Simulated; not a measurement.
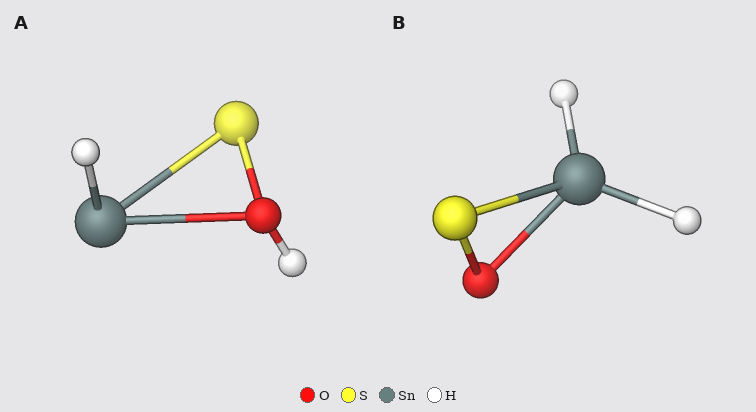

2 stationary structures of one formula. Geometries: PBE-D4/def2-SVP. Electronic energies: PBE-D4/def2-SVP, without zero-point energy. No frequency run is at hand to confirm each as a minimum.

> Which is lowest in energy, and by how much?

A is lowest (C1); B lies 29.5 kcal/mol above it (Cs).

Run times: of two timed runs behind this (inputs of 5 atoms), the shorter needed 6.5 s of wall time and the longer 7.5 s, on 2 threads of AMD EPYC 7R32. The hosts were shared with other jobs. The program was a development build.
